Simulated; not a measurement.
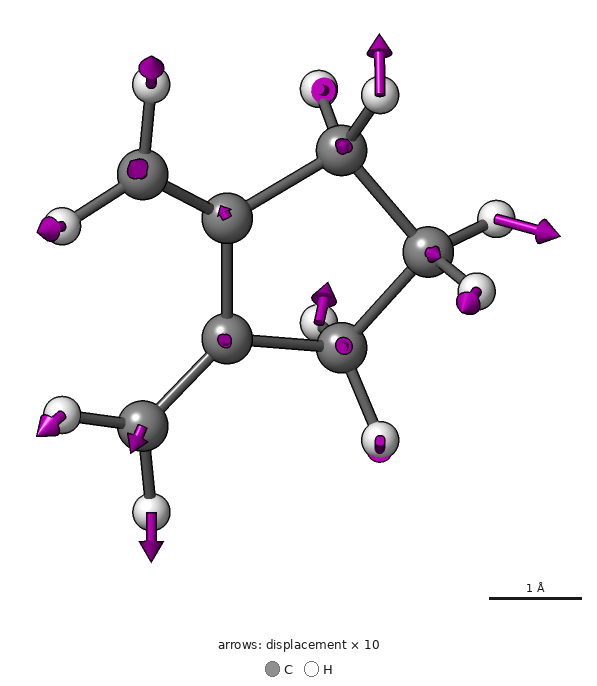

This is a relaxation of C7H10 (coarse preliminary run). The starting structure is drawn; purple arrows show the displacements, 10 times their true length. The two geometries are superimposed by the best rigid fit.

Style: ball-and-stick. Shown at a tilt.

The start comes from a force field.

Theory: RKS PBE-D4/def2-SVP. Set-up: force threshold 0.03 eV/Å; at most 200 steps.

Which element moves most?

Hydrogen: up to 0.083 Å, against 0.034 Å for carbon.

Describe the change and its energy.

The largest move after the best rigid fit is that of an H atom, 0.083 Å. Largest moves by element: H 0.083 Å, C 0.034 Å. Near-neighbour distances that change, for instance: C–H 1.076 → 1.101 Å, C–C 1.466 → 1.490 Å, C–C 1.328 → 1.350 Å, C–H 1.089 → 1.108 Å. Over 4 accepted moves (5 points after the start) the energy falls by 13.6 kJ/mol. Largest force component: 0.9 eV/Å at the start, 0.016 eV/Å at the end. The line search rejected the trial step at point 4 of the run, counted from 0. The run took about 30 core-seconds on a shared host.

Hardware: 2 threads of AMD EPYC 7R13. The machine was shared, and the program was a development build.
